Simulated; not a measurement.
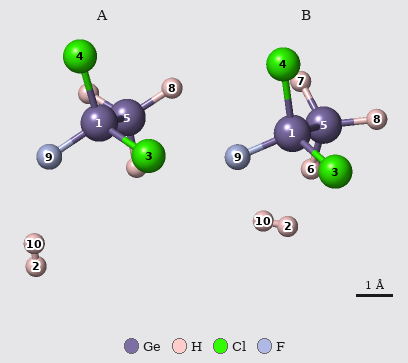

Two geometries of Ge2H5Cl2F, drawn at one scale. One is the start of a relaxation, the other its converged end. A ball-and-stick model, seen from a free direction.

Level of theory: RHF/def2-SVP. (no spin polarisation; force threshold 0.03 eV/Å; at most 50 steps)

### Which one is relaxed?

Structure A is the relaxed one. The run was meant to prepare an end point of a later path (reaction) calculation, from a guessed geometry; whether the relaxed structure still is that end point isn't judged here. The atom that moves furthest after the best rigid fit is H2 (1.81 Å). By element the largest moves are H 1.81 Å, Cl 0.66 Å, F 0.46 Å, Ge 0.44 Å. Among the contacts that change: H2–H10 0.709 → 0.748 Å, Ge1–F9 1.700 → 1.719 Å, Ge1–Ge5 2.453 → 2.446 Å. Among the angles between lasting bonds that change: Cl4–Ge1–Ge5 108.6° → 113.4°, Ge5–Ge1–F9 113.9° → 110.9°, Cl3–Ge1–Ge5 116.4° → 113.6°. Among other motions, groups turn about Ge1–Ge5 by about 20°. Over 25 accepted moves (28 points after the start) the energy falls by 0.275 eV. The largest force component goes from 1.2 to 0.019 eV/Å. The line search rejected the trial steps at points 5, 13, 20 of the run, counted from 0. The forces were under the threshold at step 14 (counted from 0), but the run went on from there. Cost: 62 s on 4 threads of Arm Neoverse V1, with other jobs on the host, peak memory 0.42 GiB.

Limits of the set-up: Hartree-Fock leaves out electron correlation.
